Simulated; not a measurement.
# Cd: the cost of one run

Program: an electronic-structure code. Level of theory: DFT PBE, scalar-relativistic, plane waves, PAW. These are calculated values, not measurements.

This is Cd in the simple cubic structure; at room conditions it is hcp.

## 1. The structure to begin with

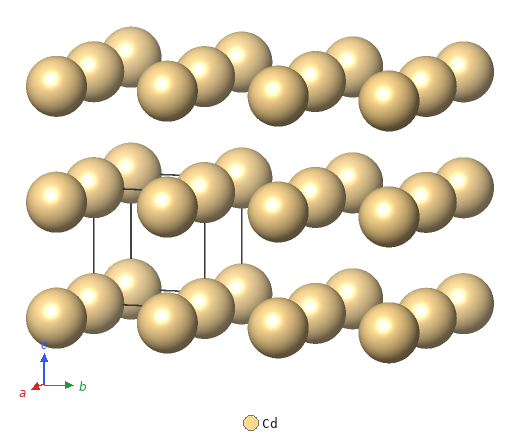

The starting structure, seen slightly off an axis (cadmium orange). 2×3×2 cells are drawn. Atoms on the faces are drawn again on the opposite ones.

As a file:

```
CELL_PARAMETERS angstrom
2.99682 0.00000 0.00000
0.00000 2.99682 0.00000
0.00000 0.00000 2.99682
ATOMIC_POSITIONS crystal
Cd 0.00000 0.00000 0.00000
```

The cell was relaxed beforehand at this level, from a generated guess; it is a trial structure. At a tolerance of 0.05 Å it has space group Pm-3m (No. 221); it has 26.91 Å³/atom, an uncorrected energy of +0.12 eV/atom over the standard state.

## 2. Static run: bands, density of states and charges

File input.yaml:

```yaml
crystal:
  lattice:
    - [2.9968155112, 0.0, 0.0]
    - [0.0, 2.9968155112, 0.0]
    - [0.0, 0.0, 2.9968155112]
  atoms:
    - { symbol: Cd, position: [0.0, 0.0, 0.0] }
basis:
  ecutwfc: 420
kpoints:
  mp_grid: { grid: [18, 18, 18] }
  band_path:
    path:
      - [[0.0, 0.0, 0.0], [0.0, 0.5, 0.0], [0.5, 0.5, 0.0], [0.0, 0.0, 0.0], [0.5, 0.5, 0.5], [0.0, 0.5, 0.0]]
      - [[0.5, 0.5, 0.5], [0.5, 0.5, 0.0]]
    npoints: 14
hamiltonian:
  xc: pbe
scf:
  occupations: { method: gaussian, width: 0.1 }
  n_extra_bands: 6
output:
  forces: true
  stress: true
  eigenvalues: true
  populations: true
  dos: { projected: true, de: 0.02, nscf_kmesh: { grid: [22, 22, 22] } }
  bader: true
  write_density: true
  write_potential: true
  elf: true
  volumetric_format: npy
```

The run is started by

```bash
> dft run input.yaml --threads 1 --pin off --max-ram 2048MiB --backend cpu --events-out ev --progress --plain --runs-dir out
```

**Question.** How long does this run take on 1 thread of Intel Xeon 6975P-C (Granite Rapids), shared host, and how much memory does it need?

About 7.1 s, with a peak of 0.42 GiB.
